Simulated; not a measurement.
# WN$_{4}$H$_{6}$: a changed input and its effect

System: WN$_{4}$H$_{6}$ (WN(NH2)3), multiplicity 3.
Method of run 1: UKS PBE-D4/def2-TZVP.

The geometry comes from this level: PBE0-D4/def2-SVP. Text and figures count atoms from 1; the logs count them from 0 in places.

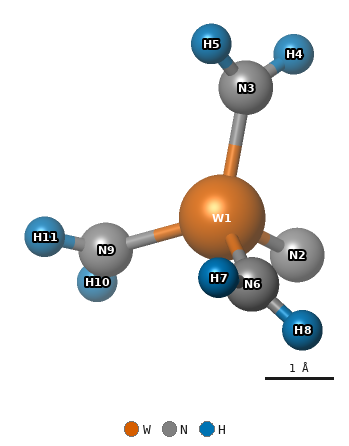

**Figure 1.** The input geometry (ball-and-stick view, seen at a tilt; atoms are numbered from 1 in the order of the input). Sticks mark near contacts. Bond lengths as drawn: H–N 1.01 to 1.02 Å and N–W 1.66 to 1.96 Å.

### Input, run 1
```yaml
crystal:
  periodic: [false, false, false]
  atoms:
    - {symbol: W, position_ang: [0.003205, 0.000802, 0.308104]}
    - {symbol: N, position_ang: [0.016477, 0.008273, 1.969529]}
    - {symbol: N, position_ang: [1.901984, -0.025695, -0.174590]}
    - {symbol: H, position_ang: [2.675886, -0.034409, 0.480860]}
    - {symbol: H, position_ang: [2.251479, -0.032593, -1.129252]}
    - {symbol: N, position_ang: [-0.931285, 1.660070, -0.153692]}
    - {symbol: H, position_ang: [-1.115869, 1.969030, -1.104497]}
    - {symbol: H, position_ang: [-1.299673, 2.332810, 0.509905]}
    - {symbol: N, position_ang: [-0.974545, -1.636487, -0.142063]}
    - {symbol: H, position_ang: [-1.359565, -2.294993, 0.526352]}
    - {symbol: H, position_ang: [-1.168103, -1.946809, -1.090654]}
basis:
  gaussian: {orbitals: def2-TZVP, initial_orbitals: start.molden}
magnetization: {spin_polarized: true, initial_magnetization: 2}
hamiltonian: {xc: pbe, dispersion: d4}
scf: {omitted_lower_state_checks: [starts]}
output: {orbitals: {seedname: orbitals}}
```

Command:
```bash
dft run in.yaml --threads 4 --pin off --events-out ev --progress --plain --max-ram 3916MiB
```

Hardware: 4 threads of Arm Neoverse V2, 95 GiB of memory available, shared host.

### Output (run 1)
```
Functional definition: PBE
  parameter kappa = 0.804
  parameter beta = 0.06672455060314922
  exchange = pbe_x(kappa = kappa, mu = beta*pi^2/3)
  correlation = pbe_c(beta = beta)
these checks for a lower state are left out or cut short: starts
1208 factors; their error is unknown
mean field evaluation 1: about -7878.8595 eV, gradient 7.0e0 eV
mean field evaluation 2: about -7879.0245 eV, gradient 2.3e-1 eV
mean field evaluation 4: about -7878.8628 eV, gradient 5.0e0 eV
mean field evaluation 8: about -7879.0119 eV, gradient 4.4e-1 eV
mean field evaluation 16: about -7879.0165 eV, gradient 1.9e-2 eV
mean field -7879.01646668 eV, -289.5485145614 hartree, gradient 1.4e-6 eV, S^2 2.005923; 0 other end points of the search recorded, 0 dependent functions left out
reference -7879.01652940 eV, -289.5485168662 hartree; 25, 23 occupied and 175, 177 virtual orbitals, 1208 factors
Total energy: -7879.27175725 eV, -289.5578963168 hartree
Checks for a lower state left out: starts
```

For run 2 the input was changed thus:
```diff
-magnetization: {spin_polarized: true, initial_magnetization: 2}
+total_charge: 1
+magnetization: {spin_polarized: true, initial_magnetization: 1}
```

How does run 2 compare with run 1?

The two differ by one electron: at this geometry, removing it changes the energy by 3.82 eV. The HOMO goes from −1.05 to −11.69 eV. The LUMO goes from −5.72 to −11.33 eV. Where the LUMO lies below the HOMO, the two belong to different spins, or the levels aren't filled from the bottom. On the same kind of shared host run 2 took about 0.28 times as long.

### Output (run 2)
```
Functional definition: PBE
  parameter kappa = 0.804
  parameter beta = 0.06672455060314922
  exchange = pbe_x(kappa = kappa, mu = beta*pi^2/3)
  correlation = pbe_c(beta = beta)
these checks for a lower state are left out or cut short: starts
1208 factors; their error is unknown
mean field evaluation 1: about -7875.0776 eV, gradient 7.1e0 eV
mean field evaluation 2: about -7875.2412 eV, gradient 2.0e-1 eV
mean field evaluation 4: about -7875.2189 eV, gradient 3.0e-3 eV
mean field evaluation 8: about -7875.2189 eV, gradient 5.2e-5 eV
mean field -7875.21891402 eV, -289.4089570750 hartree, gradient 7.8e-6 eV, S^2 0.763762; 0 other end points of the search recorded, 0 dependent functions left out
reference -7875.21895278 eV, -289.4089584996 hartree; 24, 23 occupied and 176, 177 virtual orbitals, 1208 factors
Total energy: -7875.44707639 eV, -289.4173418876 hartree
Checks for a lower state left out: starts
```

### The two runs side by side

```csv
quantity,run 1,run 2
outcome,converged,converged
total energy (hartree),−289.557896,−289.417342
HOMO (eV),−1.05,−11.69
LUMO (eV),−5.72,−11.33
⟨S²⟩,2.006,0.764
basis functions,200,200
wall time (shared host),14 s,4 s
```
